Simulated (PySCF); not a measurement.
# CHO+ (SMILES C#[O+]) at 6 levels

We compute a comparison of 6 runs (HF/3-21G, B3LYP/6-31G*, TPSS/6-31G*, PBE0/def2-SVP, r2SCAN/def2-SVP) of CHO+. The job is set up through a Python script.

Program for the calculation: PySCF 2.14.0.

## (1) Starting point

CHO+: 3 atoms, total charge +1, spin state singlet. SMILES: `C#[O+]`. Geometry: relaxed at GFN2-xTB.

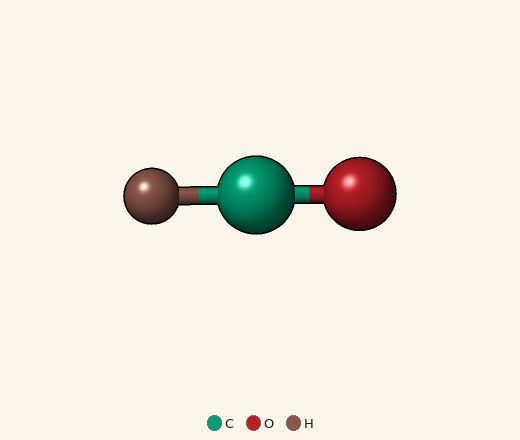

The structure, seen from a chosen angle (carbon teal, oxygen red, hydrogen brown).

## (2) Energy and forces at HF/3-21G (run 1)

calc.py

```python
import pyscf.grad
from pyscf import gto

mol = gto.Mole()
mol.atom = '''
C        0.000660       0.002380       0.000800
O        0.164200       1.060720       0.207090
H       -0.164860      -1.063100      -0.207890
'''
mol.max_memory = 1860
mol.verbose = 4
mol.charge = 1
mol.basis = '3-21g'
mol.build()

mf = mol.RHF()
mf.conv_tol = 1e-10
mf.kernel()
if not mf.converged:
    mf = mf.newton().run(mf.mo_coeff, mf.mo_occ)

etot = mf.e_tot
print('E = %.10f Eh' % etot)
grad = mf.Gradients().kernel()
dip = mf.dip_moment()
pop, q = mf.mulliken_pop()
```

On the command line:

```bash
OMP_NUM_THREADS=1 python calc.py
```

The program printed:

```text
PySCF version 2.14.0

[... 55 lines left out ...]
converged SCF energy = -112.320570772798
[... 11 lines left out ...]
WARN: System has nonzero charge 1; the dipole moment is origin-dependent.
[... 2 lines left out ...]
Dipole moment(X, Y, Z, Debye): -0.28504, -1.84519, -0.35956
[... 24 lines left out ...]
charge of    2H =      0.55905
```

Run time: 0.64 s. Hardware: 1 thread of AMD EPYC 9R14 (Zen 4), shared host; peak memory 0.12 GiB.

## (3) Energy and gradient at B3LYP/6-31G(d) (spherical functions) (run 2)

geometry.xyz

```xyz
3

C      0.000660     0.002380     0.000800
O      0.164200     1.060720     0.207090
H     -0.164860    -1.063100    -0.207890
```

run.py

```python
# C#[O+]
import pyscf.grad
from pyscf import gto, dft

mol = gto.Mole()
mol.atom = 'geometry.xyz'
mol.charge = 1
mol.basis = '6-31g*'
mol.max_memory = 1860
mol.verbose = 4
mol.build()

ks = dft.RKS(mol)
ks.xc = 'b3lyp'
ks.conv_tol = 1e-10
ks.grids.level = 5
ks.kernel()
if not ks.converged:
    ks = ks.newton().run(ks.mo_coeff, ks.mo_occ)

energy = ks.e_tot
print(f'total energy: {energy:.8f} hartree')
grad = ks.Gradients().kernel()
ks.analyze()
```

On the command line:

```bash
OMP_NUM_THREADS=1 python run.py
```

The program printed:

```text
PySCF version 2.14.0

[... 82 lines left out ...]
Total Energy =                        -113.541799216019641
[... 8 lines left out ...]
MO #2   energy= -10.7076463049225  occ= 2
[... 6 lines left out ...]
MO #9   energy= -0.374900514074747 occ= 0
[... 6 lines left out ...]
MO #16  energy= 0.50458437316903   occ= 0
[... 6 lines left out ...]
MO #23  energy= 1.18773918957125   occ= 0
[... 6 lines left out ...]
MO #30  energy= 2.73092316361427   occ= 0
[... 37 lines left out ...]
WARN: System has nonzero charge 1; the dipole moment is origin-dependent.
Location of origin: [0. 0. 0.]

Dipole moment(X, Y, Z, Debye): -0.18528, -1.20065, -0.23374
```

Run time: 2.5 s. Hardware: 1 thread of AMD EPYC 9R14 (Zen 4), shared host; peak memory 0.36 GiB.

Runs 3 to 5 aren't shown in full; the table further down has their settings and results.

## (4) Energy and forces at r2SCAN/def2-SVP (run 6)

run.py

```python
# C#[O+]
import pyscf.grad
from pyscf import gto, dft

molecule = gto.M(
    atom='''
C    0.000660   0.002380   0.000800
O    0.164200   1.060720   0.207090
H   -0.164860  -1.063100  -0.207890
''',
    max_memory=1860,
    charge=1,
    basis='def2-svp',
    verbose=3,
)

mf = dft.RKS(molecule)
mf.xc = 'r2scan'
mf.grids.level = 5
mf.conv_tol = 1e-10
mf.kernel()
if not mf.converged:
    mf = mf.newton().run(mf.mo_coeff, mf.mo_occ)

energy = mf.e_tot
print(f'total energy: {energy:.8f} hartree')
grad = mf.Gradients().kernel()
dip = mf.dip_moment()
pop, q = mf.mulliken_pop()
```

On the command line:

```bash
OMP_NUM_THREADS=1 python run.py
```

The program printed:

```text
converged SCF energy = -113.395240016421
total energy: -113.39524002 hartree
--------------- RKS gradients ---------------
         x                y                z
0 C     0.0070953119     0.0455628563     0.0089532854
1 O    -0.0082269570    -0.0530438254    -0.0103791079
2 H     0.0011421003     0.0075702979     0.0014439400
----------------------------------------------

WARN: System has nonzero charge 1; the dipole moment is origin-dependent.
Location of origin: [0. 0. 0.]

Dipole moment(X, Y, Z, Debye): -0.18462, -1.19662, -0.23291
 ** Mulliken pop  **
pop of  0 C 1s            1.98730
pop of  0 C 2s            1.02120
pop of  0 C 3s            0.23367
pop of  0 C 2px           0.50790
pop of  0 C 2py           0.83691
pop of  0 C 2pz           0.51268
pop of  0 C 3px           0.13947
pop of  0 C 3py           0.10832
pop of  0 C 3pz           0.13902
pop of  0 C 3dxy          0.02182
pop of  0 C 3dyz          0.02160
pop of  0 C 3dz^2         0.00585
pop of  0 C 3dxz          0.00134
pop of  0 C 3dx2-y2       0.01368
pop of  1 O 1s            1.98902
pop of  1 O 2s            1.16941
pop of  1 O 3s            0.60034
pop of  1 O 2px           0.87181
pop of  1 O 2py           1.02188
pop of  1 O 2pz           0.87399
pop of  1 O 3px           0.45234
pop of  1 O 3py           0.30027
pop of  1 O 3pz           0.45014
pop of  1 O 3dxy          0.00901
pop of  1 O 3dyz          0.00909
pop of  1 O 3dz^2         0.00326
pop of  1 O 3dxz          0.00055
pop of  1 O 3dx2-y2       0.00840
pop of  2 H 1s            0.62785
pop of  2 H 2s            0.03266
pop of  2 H 2px           0.00326
pop of  2 H 2py           0.02243
pop of  2 H 2pz           0.00354
 ** Mulliken atomic charges  **
charge of    0C =      0.44926
charge of    1O =      0.24048
charge of    2H =      0.31026
```

It took 3.3 s on 1 thread of AMD EPYC 9R14 (Zen 4), shared host; peak memory 0.38 GiB.

## (5) The series

```tsv
run	level	integration grid	Cartesian functions	energy (Eh)	HOMO energy (eV)	LUMO energy (eV)	HOMO–LUMO gap (eV)	wall time
1	HF/3-21G	–	no	-112.320571	-27.25	-5.19	22.06	0.64 s
2	B3LYP/6-31G* (spherical functions)	5	no	-113.541799	-22.69	-10.20	12.49	2.5 s
3	TPSS/6-31G* (spherical functions)	5	no	-113.561082	-21.37	-10.97	10.39	3.3 s
4	B3LYP/6-31G* (Cartesian functions)	5	yes	-113.543867	-22.70	-10.20	12.49	2.7 s
5	PBE0/def2-SVP	5	no	-113.331750	-23.16	-10.00	13.16	2.3 s
6	r2SCAN/def2-SVP	5	no	-113.395240	-21.86	-11.04	10.82	3.3 s
```

## (6) Summary of results

| quantity | value |
| --- | --- |
| run 6: total energy | -113.39524 Eh |
| run 6: HOMO energy | -21.86 eV |
| run 6: LUMO energy | -11.04 eV |
| run 6: HOMO–LUMO gap | 10.82 eV |
| run 6: largest force on an atom | 2.811 eV/Å |

**Reading.** The HOMO–LUMO gap runs from 10.39 eV (TPSS/6-31G*) to 22.06 eV (HF/3-21G). The two ends differ in method and basis. Totals of different functionals can't be ranked against each other. All runs together took 15 s, the longest 3.3 s.
